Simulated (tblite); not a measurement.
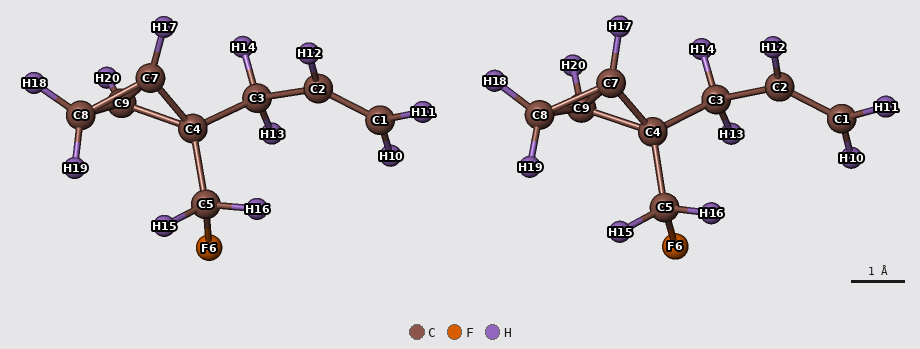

Two geometries of C$_{8}$H$_{11}$F, drawn at one scale. One is the start of a relaxation, the other its converged end. A ball-and-stick model, seen face on.

Computed with GFN2-xTB geometry optimisation, gas phase (tblite). 

Q: Which geometry has the lower energy?

A: The left one is the relaxed one. The energy falls by 0.304 eV in 73 geometry steps. H20 moves most after the best rigid fit: 0.34 Å. Largest moves by element: H 0.34 Å, F 0.13 Å, C 0.12 Å. Near-neighbour distances that change, for instance: C7–C9 1.546 → 1.492 Å, C4–C5 1.496 → 1.516 Å, C1–H11 1.096 → 1.077 Å, C2–C3 1.517 → 1.498 Å. Among the angles between lasting bonds that change: C7–C9–H20 114.0° → 134.2°, C9–C7–H17 113.4° → 133.5°, C8–C9–H20 122.6° → 130.6°. The run took 0.86 s on 1 thread of Arm Neoverse N1 (shared host).
